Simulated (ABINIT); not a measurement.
# Cl (Cmce): G0W0 with ABINIT, start to end, part 2 of 3

Wanted: ground state, empty states, screening and self-energy for Cl (Cmce).

ABINIT 10.8.3; PBE and many-body steps on it, plane waves. Known limits of the many-body steps: not at the basis limit; coarse k mesh.

So far. Step 2 (Ground state): The gap is indirect, with the least direct gap 0.06 eV higher.

## 3. Bands along the symmetry lines

Level of this step: DFT, PBE, plane waves, norm-conserving pseudopotentials (ABINIT).

The cheap functional maps the bands first; the places of the edges decide which points the dearer methods must see.

Contents of run.abi:

```
acell 3*1.0 Angstrom
rprim 
  3.145000000000 -2.250000000000 0.000000000000
  3.145000000000 2.250000000000 0.000000000000
  0.000000000000 0.000000000000 8.210000000000
ntypat 1
znucl 17
natom 4
typat 1 1 1 1
xred 
  0.870000000000 0.130000000000 0.100000000000
  0.630000000000 0.370000000000 0.600000000000
  0.130000000000 0.870000000000 0.900000000000
  0.370000000000 0.630000000000 0.400000000000
pp_dirpath "pseudos"
pseudos "Cl.upf"
ecut 25
iscf -2
irdden 1
kptopt 0
nkpt 92
kpt 
  0.00000000 0.00000000 0.00000000
  0.06250000 0.06250000 0.00000000
  0.12500000 0.12500000 0.00000000
  0.18750000 0.18750000 0.00000000
  0.25000000 0.25000000 0.00000000
  0.31250000 0.31250000 0.00000000
  0.37500000 0.37500000 0.00000000
  0.43750000 0.43750000 0.00000000
  0.50000000 0.50000000 0.00000000
  0.48474461 0.51525539 0.00000000
  0.46948923 0.53051077 0.00000000
  0.45423384 0.54576616 0.00000000
  0.43897845 0.56102155 0.00000000
  0.42372307 0.57627693 0.00000000
  0.40846768 0.59153232 0.00000000
  0.39321230 0.60678770 0.00000000
  0.37795691 0.62204309 0.00000000
  -0.37795691 0.37795691 0.00000000
  -0.33071230 0.33071230 0.00000000
  -0.28346768 0.28346768 0.00000000
  -0.23622307 0.23622307 0.00000000
  -0.18897845 0.18897845 0.00000000
  -0.14173384 0.14173384 0.00000000
  -0.09448923 0.09448923 0.00000000
  -0.04724461 0.04724461 0.00000000
  0.00000000 0.00000000 0.00000000
  0.00000000 0.00000000 0.06250000
  0.00000000 0.00000000 0.12500000
  0.00000000 0.00000000 0.18750000
  0.00000000 0.00000000 0.25000000
  0.00000000 0.00000000 0.31250000
  0.00000000 0.00000000 0.37500000
  0.00000000 0.00000000 0.43750000
  0.00000000 0.00000000 0.50000000
  -0.04724461 0.04724461 0.50000000
  -0.09448923 0.09448923 0.50000000
  -0.14173384 0.14173384 0.50000000
  -0.18897845 0.18897845 0.50000000
  -0.23622307 0.23622307 0.50000000
  -0.28346768 0.28346768 0.50000000
  -0.33071230 0.33071230 0.50000000
  -0.37795691 0.37795691 0.50000000
  0.37795691 0.62204309 0.50000000
  0.39321230 0.60678770 0.50000000
  0.40846768 0.59153232 0.50000000
  0.42372307 0.57627693 0.50000000
  0.43897845 0.56102155 0.50000000
  0.45423384 0.54576616 0.50000000
  0.46948923 0.53051077 0.50000000
  0.48474461 0.51525539 0.50000000
  0.50000000 0.50000000 0.50000000
  0.50000000 0.50000000 0.43750000
  0.50000000 0.50000000 0.37500000
  0.50000000 0.50000000 0.31250000
  0.50000000 0.50000000 0.25000000
  0.50000000 0.50000000 0.18750000
  0.50000000 0.50000000 0.12500000
  0.50000000 0.50000000 0.06250000
  0.50000000 0.50000000 0.00000000
  0.00000000 0.00000000 0.00000000
  0.00000000 0.06250000 0.00000000
  0.00000000 0.12500000 0.00000000
  0.00000000 0.18750000 0.00000000
  0.00000000 0.25000000 0.00000000
  0.00000000 0.31250000 0.00000000
  0.00000000 0.37500000 0.00000000
  0.00000000 0.43750000 0.00000000
  0.00000000 0.50000000 0.00000000
  0.00000000 0.50000000 0.06250000
  0.00000000 0.50000000 0.12500000
  0.00000000 0.50000000 0.18750000
  0.00000000 0.50000000 0.25000000
  0.00000000 0.50000000 0.31250000
  0.00000000 0.50000000 0.37500000
  0.00000000 0.50000000 0.43750000
  0.00000000 0.50000000 0.50000000
  0.00000000 0.43750000 0.50000000
  0.00000000 0.37500000 0.50000000
  0.00000000 0.31250000 0.50000000
  0.00000000 0.25000000 0.50000000
  0.00000000 0.18750000 0.50000000
  0.00000000 0.12500000 0.50000000
  0.00000000 0.06250000 0.50000000
  0.00000000 0.00000000 0.50000000
  0.06250000 0.06250000 0.50000000
  0.12500000 0.12500000 0.50000000
  0.18750000 0.18750000 0.50000000
  0.25000000 0.25000000 0.50000000
  0.31250000 0.31250000 0.50000000
  0.37500000 0.37500000 0.50000000
  0.43750000 0.43750000 0.50000000
  0.50000000 0.50000000 0.50000000
istwfk *1
nband 21
nbdbuf 2
tolwfr 1e-08
nstep 40
prtwf 0
prtvol 0
indata_prefix "in"
outdata_prefix "out"
tmpdata_prefix "tmp"
```

Launch:

```sh
> OMP_NUM_THREADS=1 mpirun -n 4 abinit run.abi > log
```

Numbers of over 12 decimals in the logs are rounded to 6 here.

The log of the run:

```text
.Version 10.8.3 of ABINIT. v10.8.2 released Aug 2026.

 Symmetries : space group Cm c a (# 64); Bravais oC (1-face-center ortho.)
[... echo of the input left out ...]
== DATASET  1 ==================================================================
-   mpi_nproc: 4, omp_nthreads: 1 (-1 if OMP is not activated)

--- !DatasetInfo
iteration_state: {dtset: 1, }
dimensions: {natom: 4, nkpt: 92, mband: 21, nsppol: 1, nspinor: 1, nspden: 1, mpw: 4726, }
cutoff_energies: {ecut:  25.0, pawecutdg:  -1.0, }
electrons: {nelect:   2.80000000E+01, charge:   0.00000000E+00, occopt:   1.00000000E+00, tsmear:   1.00000000E-02, }

 Real(R)+Recip(G) space primitive vectors, cartesian coordinates (Bohr,Bohr^-1):
 R(1)=  5.9431887 -4.2518838  0.0000000  G(1)=  0.0841299 -0.1175949  0.0000000
 R(2)=  5.9431887  4.2518838  0.0000000  G(2)=  0.0841299  0.1175949  0.0000000
 R(3)=  0.0000000  0.0000000 15.5146515  G(3)=  0.0000000  0.0000000  0.0644552
 Unit cell volume ucvol=  7.8410265E+02 bohr^3
 Angles (23,13,12)=  9.00000000E+01  9.00000000E+01  7.11614758E+01 degrees

 getcut: wavevector=  0.0000  0.0000  0.0000  ngfft=  36  36  72
         ecut(hartree)=     25.000   => boxcut(ratio)=   2.06184

--- Pseudopotential description ------------------------------------------------
- Cl Generated using ONCVPSP code by D. R. Hamann
- 17.00000   7.00000  171031                  znucl, zion, pspdat
12 -101130 2 -1 1028                          pspcod,pspxc,lmax,lloc,mmax
     nproj     2     2     2
  pspatm : epsatm=    9.12776517
         --- l  ekb(1:nproj) -->
             0    8.139296    0.698720
             1    3.821713    1.107519
             2   -2.938609   -0.805455
 pspatm: atomic psp has been read  and splines computed

--------------------------------------------------------------------------------

================================================================================
 prteigrs : about to open file out_EIG
 Non-SCF case, kpt    1 (  0.00000  0.00000  0.00000), residuals and eigenvalues=
  9.10E-09  4.36E-09  3.03E-09  2.84E-09  2.33E-09  3.46E-09  6.47E-09  4.11E-09
  2.64E-09  3.58E-09  8.63E-09  6.28E-09  3.92E-09  5.99E-09  2.47E-09  8.22E-09
  9.45E-09  7.05E-09  9.02E-09  1.59E-05  1.13E-05
 -6.4091E-01 -6.3353E-01 -4.9406E-01 -4.7435E-01 -2.2600E-01 -1.9657E-01
 -1.2661E-01 -1.2203E-01 -1.0941E-01 -1.0909E-01 -5.6008E-02 -4.5071E-02
 -3.5652E-02 -3.2335E-02  6.0461E-02  8.1125E-02  2.2390E-01  2.4601E-01
[...]
Non-SCF case, kpt    2 (  0.06250  0.06250  0.00000), residuals and eigenvalues=
  8.20E-09  9.68E-09  3.71E-09  9.17E-09  7.66E-09  2.11E-09  3.67E-09  3.61E-09
[...]
5.04E-09  8.87E-09  9.11E-09  2.42E-05  3.23E-05
[...]
Non-SCF case, kpt    3 (  0.12500  0.12500  0.00000), residuals and eigenvalues=
[...]
2.71E-09  8.35E-09  2.97E-09  8.64E-06  3.91E-04
[...]
Non-SCF case, kpt   91 (  0.43750  0.43750  0.50000), residuals and eigenvalues=
[...]
Non-SCF case, kpt   92 (  0.50000  0.50000  0.50000), residuals and eigenvalues=
[...]
-1.6293E-01 -1.6293E-01 -1.3168E-01 -1.3168E-01 -5.6040E-02 -5.6040E-02
 -4.7061E-02 -4.7061E-02  6.4366E-02  6.4366E-02  2.9807E-01  2.9807E-01
[...]
--- !ResultsGS
iteration_state: {dtset: 1, }
comment   : Summary of ground state results
lattice_vectors:
- [  5.9431887,  -4.2518838,   0.0000000, ]
- [  5.9431887,   4.2518838,   0.0000000, ]
- [  0.0000000,   0.0000000,  15.5146515, ]
lattice_lengths: [   7.30753,    7.30753,   15.51465, ]
lattice_angles: [ 90.000,  90.000,  71.161, ] # degrees, (23, 13, 12)
lattice_volume:   7.8410265E+02
convergence: {deltae:  0.000E+00, res2:  0.000E+00, residm:  9.980E-09, diffor:  0.000E+00, }
etotal    :  -6.55896272E+01
entropy   :   0.00000000E+00
fermie    :  -3.02756789E-02
cartesian_stress_tensor: null
pressure_GPa: null
xred      :
- [  8.7000E-01,   1.3000E-01,   1.0000E-01, Cl]
- [  6.3000E-01,   3.7000E-01,   6.0000E-01, Cl]
- [  1.3000E-01,   8.7000E-01,   9.0000E-01, Cl]
- [  3.7000E-01,   6.3000E-01,   4.0000E-01, Cl]
cartesian_forces: null
force_length_stats: {min: null, max: null, mean: null, }

 Integrated electronic density in atomic spheres:
 ------------------------------------------------
 Atom  Sphere_radius  Integrated_density
[...]
================================================================================

 ----iterations are completed or convergence reached----

 Mean square residual over all n,k,spin=   54.933E-10; max=  99.800E-10
 reduced coordinates (array xred) for    4 atoms
[...]
0.130000000000      0.870000000000      0.900000000000
       0.370000000000      0.630000000000      0.400000000000

 cartesian coordinates (angstrom) at end:
    1      3.145000    -1.665000     0.821000
    2      3.145000    -0.585000     4.926000
    3      3.145000     1.665000     7.389000
    4      3.145000     0.585000     3.284000
 length scales=  1.889726125908  1.889726125908  1.889726125908 bohr
              =  1.000000000000  1.000000000000  1.000000000000 angstroms
 prteigrs : about to open file out_EIG
 Eigenvalues (hartree) for nkpt=  92  k points:
 kpt#   1, nband= 21, wtk=  1.00000, kpt=  0.0000  0.0000  0.0000 (reduced coord)
[...]
kpt#   2, nband= 21, wtk=  1.00000, kpt=  0.0625  0.0625  0.0000 (reduced coord)
[...]
kpt#   3, nband= 21, wtk=  1.00000, kpt=  0.1250  0.1250  0.0000 (reduced coord)
[...]
kpt#  91, nband= 21, wtk=  1.00000, kpt=  0.4375  0.4375  0.5000 (reduced coord)
[...]
0.29925    0.29925    0.33074    0.33075    0.34904
 kpt#  92, nband= 21, wtk=  1.00000, kpt=  0.5000  0.5000  0.5000 (reduced coord)
  -0.62997   -0.62997   -0.48167   -0.48167   -0.21248   -0.21248   -0.16293   -0.16293
  -0.13168   -0.13168   -0.05604   -0.05604   -0.04706   -0.04706    0.06437    0.06437
   0.29807    0.29807    0.33103    0.33104    0.34782

== END DATASET(S) ==============================================================
================================================================================

 -outvars: echo values of variables after computation  --------
            nband          21
             nkpt          92
          spgroup          64
 [... the other variables as echoed above ...]

 Calculation completed.
```

Elapsed: 37 s, on 4 MPI ranks of Arm Neoverse V1, shared host; peak memory 0.39 GiB.

This step gave:

- gap: 2.457 eV
- k of the valence top: 0.5, 0.5, 0
- k of the conduction bottom: -0.0945, 0.0945, 0
- least direct gap: 2.515 eV

The gap is 2.457 eV, −0.012 eV from the run before at this level.

The electronic bands at the labelled points (eV, zero at the top of the highest filled band):

| point | band 11 | band 12 | band 13 | band 14 | band 15 | band 16 | band 17 | band 18 |
| --- | --- | --- | --- | --- | --- | --- | --- | --- |
| Γ | -0.70 | -0.40 | -0.15 | -0.06 | 2.47 | 3.03 | 6.92 | 7.52 |
| Y | -0.96 | -0.89 | -0.36 | 0.00 | 2.55 | 2.74 | 8.58 | 8.67 |
| F0 | -0.84 | -0.66 | -0.21 | -0.01 | 2.60 | 2.78 | 8.52 | 9.16 |
| jump to Δ0 | -0.84 | -0.66 | -0.21 | -0.01 | 2.60 | 2.78 | 8.52 | 9.16 |
| Γ | -0.70 | -0.40 | -0.15 | -0.06 | 2.47 | 3.03 | 6.92 | 7.52 |
| Z | -0.64 | -0.64 | -0.10 | -0.10 | 2.67 | 2.67 | 7.46 | 7.46 |
| B0 | -0.41 | -0.41 | -0.40 | -0.40 | 2.68 | 2.68 | 9.21 | 9.21 |
| jump to G0 | -0.41 | -0.41 | -0.40 | -0.40 | 2.68 | 2.68 | 9.21 | 9.21 |
| T | -0.70 | -0.70 | -0.46 | -0.46 | 2.58 | 2.58 | 8.93 | 8.93 |
| Y | -0.96 | -0.89 | -0.36 | 0.00 | 2.55 | 2.74 | 8.58 | 8.67 |
| jump to Γ | -0.70 | -0.40 | -0.15 | -0.06 | 2.47 | 3.03 | 6.92 | 7.52 |
| S | -0.51 | -0.51 | -0.15 | -0.15 | 2.85 | 2.85 | 8.30 | 8.30 |
| R | -0.43 | -0.43 | 0.00 | 0.00 | 2.75 | 2.75 | 8.52 | 8.52 |
| Z | -0.64 | -0.64 | -0.10 | -0.10 | 2.67 | 2.67 | 7.46 | 7.46 |
| T | -0.70 | -0.70 | -0.46 | -0.46 | 2.58 | 2.58 | 8.93 | 8.93 |

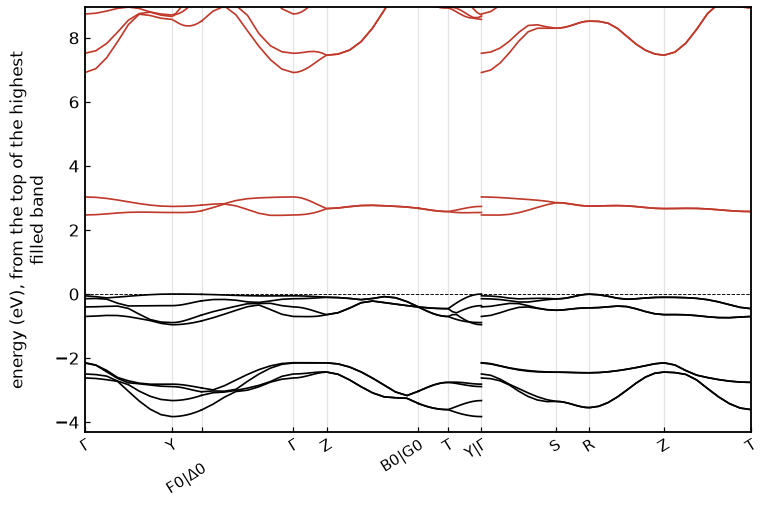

Electronic bands along the path; lines of filled and empty bands in two colours.

## 4. Empty states on the mesh, 4×4×2 mesh, 183 bands

The sums over transitions need many empty states on a uniform mesh; this step solves for them.

Contents of run.abi:

```
acell 3*1.0 Angstrom
rprim 
  3.145000000000 -2.250000000000 0.000000000000
  3.145000000000 2.250000000000 0.000000000000
  0.000000000000 0.000000000000 8.210000000000
ntypat 1
znucl 17
natom 4
typat 1 1 1 1
xred 
  0.870000000000 0.130000000000 0.100000000000
  0.630000000000 0.370000000000 0.600000000000
  0.130000000000 0.870000000000 0.900000000000
  0.370000000000 0.630000000000 0.400000000000
pp_dirpath "pseudos"
pseudos "Cl.upf"
ecut 25
ngkpt 4 4 2
nshiftk 1
shiftk 0 0 0
kptopt 1
chksymbreak 0
irdden 1
istwfk *1
nband 183
prtvol 0
optdriver 6
gwr_task "HDIAGO"
paral_kgb 0
occopt 1
indata_prefix "in"
outdata_prefix "out"
tmpdata_prefix "tmp"
```

The log of the run:

```text
[banner, memory and clock lines left out]
.Version 10.8.3 of ABINIT. v10.8.2 released Aug 2026.

 Symmetries : space group Cm c a (# 64); Bravais oC (1-face-center ortho.)
[... echo of the input left out ...]
== DATASET  1 ==================================================================
-   mpi_nproc: 4, omp_nthreads: 1 (-1 if OMP is not activated)

--- !DatasetInfo
iteration_state: {dtset: 1, }
dimensions: {natom: 4, nkpt: 14, mband: 183, nsppol: 1, nspinor: 1, nspden: 1, mpw: 4726, }
cutoff_energies: {ecut:  25.0, pawecutdg:  -1.0, }
electrons: {nelect:   2.80000000E+01, charge:   0.00000000E+00, occopt:   1.00000000E+00, tsmear:   1.00000000E-02, }

.Using double precision arithmetic; gwpc =  8

- Reading GS density from: in_DEN

--- Pseudopotential description ------------------------------------------------
- Cl Generated using ONCVPSP code by D. R. Hamann
- 17.00000   7.00000  171031                  znucl, zion, pspdat
12 -101130 2 -1 1028                          pspcod,pspxc,lmax,lloc,mmax
     nproj     2     2     2
  pspatm : epsatm=    9.12776517
         --- l  ekb(1:nproj) -->
             0    8.139296    0.698720
             1    3.821713    1.107519
             2   -2.938609   -0.805455
 pspatm: atomic psp has been read  and splines computed

   1.02230970E+03                                ecore*ucvol(ha*bohr**3)

 Total charge density [el/Bohr^3]
)     Maximum=    2.9110E-01  at reduced coord.    0.2222    0.9444    0.8889
)     Minimum=    1.3720E-03  at reduced coord.    0.2500    0.5000    0.1389
   Integrated=    2.8000E+01

 === KS gaps after direct diagonalization ===
 Indirect band gap semiconductor
 Fundamental gap:     2.469 (eV)
   VBM:    -0.824 (eV) at k: [ 5.0000E-01,  5.0000E-01,  0.0000E+00]
   CBM:     1.645 (eV) at k: [ 0.0000E+00,  0.0000E+00,  0.0000E+00]
 Direct gap:         2.525 (eV) at k: [ 0.0000E+00,  0.0000E+00,  0.0000E+00]

== END DATASET(S) ==============================================================

 -outvars: echo values of variables after computation  --------
           etotal      0.0000000000E+00
            nband         183
             nkpt          14
          spgroup          64
 [... the other variables as echoed above ...]

 Calculation completed.
```

Run time: 4.4 min. Hardware: 4 MPI ranks; peak memory 4.9 GiB.

Numbers from this step:

| Quantity | Value |
| --- | --- |
| gap | 2.469 eV |
| k of the valence top | 0.5, 0.5, 0 |
| k of the conduction bottom | 0, 0, 0 |
| least direct gap | 2.525 eV |
| k points computed | 14 |
| lowest point of the top converged band, above the valence top | 67.9267 eV |

On this mesh the gap is 2.469 eV.

## 5. Screening, 4×4×2 mesh, 175 bands, screening to 119.7 eV

The RPA dielectric matrix is built and inverted for each q.

This step: RPA screening on PBE, plane waves, norm-conserving pseudopotentials.

run.abi, as its differences from that of step 4:

```diff
@@ -22,10 +22,11 @@
 chksymbreak 0
-irdden 1
 istwfk *1
-nband 183
-prtvol 0
-optdriver 6
-gwr_task "HDIAGO"
-paral_kgb 0
 occopt 1
+irdwfk 1
+optdriver 3
+nband 175
+ecuteps 4.4
+inclvkb 2
+awtr 1
+symchi 1
 indata_prefix "in"
```

The log of the run:

```text
.Version 10.8.3 of ABINIT. v10.8.2 released Aug 2026.

 Symmetries : space group Cm c a (# 64); Bravais oC (1-face-center ortho.)
[... echo of the input left out ...]
== DATASET  1 ==================================================================
-   mpi_nproc: 4, omp_nthreads: 1 (-1 if OMP is not activated)

--- !DatasetInfo
iteration_state: {dtset: 1, }
dimensions: {natom: 4, nkpt: 14, mband: 175, nsppol: 1, nspinor: 1, nspden: 1, mpw: 4726, }
cutoff_energies: {ecut:  25.0, pawecutdg:  -1.0, }
electrons: {nelect:   2.80000000E+01, charge:   0.00000000E+00, occopt:   1.00000000E+00, tsmear:   1.00000000E-02, }

 SCREENING: Calculation of the susceptibility and dielectric matrices

 Based on a program developped by R.W. Godby, V. Olevano, G. Onida, and L. Reining.
 Incorporated in ABINIT by V. Olevano, G.-M. Rignanese, and M. Torrent.
.Using double precision arithmetic ; gwpc =  8

[... cell and pseudopotentials left out ...]
--------------------------------------------------------------------------------

 ==== K-mesh for the wavefunctions ====
 Number of points in the irreducible wedge :    14
[... list of points left out ...]
 Together with  8 symmetry operations and time-reversal symmetry
 yields    32 points in the full Brillouin Zone.

 ==== Q-mesh for the screening function ====
 Number of points in the irreducible wedge :    14
[... list of points left out ...]
 Together with  8 symmetry operations and time-reversal symmetry
 yields    32 points in the full Brillouin Zone.

 setmesh: FFT mesh size selected  =    24x   24x   50
          total number of points  =        28800

 vcoul_init : cutoff-mode = AUXILIARY_FUNCTION
 q-points for optical limit:   1
     1)      0.000010    0.000020    0.000030

- screening: taking advantage of time-reversal symmetry
- Maximum band index for partially occupied states nbvw = 14
- Remaining bands to be divided among processors   nbcw = 161
- Number of bands treated by each node ~40

 Number of electrons calculated from density =   28.0000; Expected =   28.0000
 average of density, n =  0.035710
 r_s =    1.8838
 omega_plasma =   18.2284 [eV]

 calculating chi0 at frequencies [eV] :
  1    0.000000E+00    0.000000E+00
  2    0.000000E+00    1.822838E+01

--------------------------------------------------------------------------------
  q-point number  1        q = ( 0.000000, 0.000000, 0.000000) [r.l.u.]
--------------------------------------------------------------------------------
[... chi0 elements left out ...]
 For q-point:  0.000010 0.000020 0.000030
  dielectric constant =   2.8168
  dielectric constant without local fields =   3.4609

  Average fulfillment of the sum rule on Im[epsilon] for q-point    1 :     75.56  [%]
[... wings left out ...]
  q-point number  2        q = ( 0.250000, 0.000000, 0.000000) [r.l.u.]
--------------------------------------------------------------------------------
[... chi0 elements left out ...]
  Average fulfillment of the sum rule on Im[epsilon] for q-point    2 :     78.47  [%]

 [... 12 further q-points ...]
```

Elapsed: 2.5 min, on 4 MPI ranks; peak memory 1.9 GiB.

Numbers from this step:

| Quantity | Value |
| --- | --- |
| ε∞ with local fields, on this mesh, along the program's q direction | 2.817 |
| the same without local fields | 3.461 |
| plasma frequency | 18.23 eV |
| plane waves in the screening matrix | 335 |

Local fields lower ε∞ by 19 %. On a Γ-centred mesh this coarse the value itself is usually too large, while a short band sum pulls it down.

(Part 2 of 3 ends here.)

[Paths, hosts, dates, memory and timing lines, banners, echoed tables and standing remarks are left out of the program output.]

[Logs are printed without paths, hosts, clocks, repeated set-up lines and the standing remarks that a program may print on its own settings, such as how far it seeks lower states.]

[Runs of the session that timed out or met a known fault of the program may be left out.]

[Hosts, paths, dates, database ids (printed as entryN), source tags and the programs' standing remarks are cut or masked in the printed files.]

[G0W0 gaps are taken among the corrected bands and points alone; a level outside them can change the order at an edge.]

[Where the unnamed code stands beside ABINIT at settings called matched, ABINIT's density can come from a denser mesh and the files from another edition; pairs whose starting gaps differed by over 0.03 eV were left out, so agreement reads better than it is.]
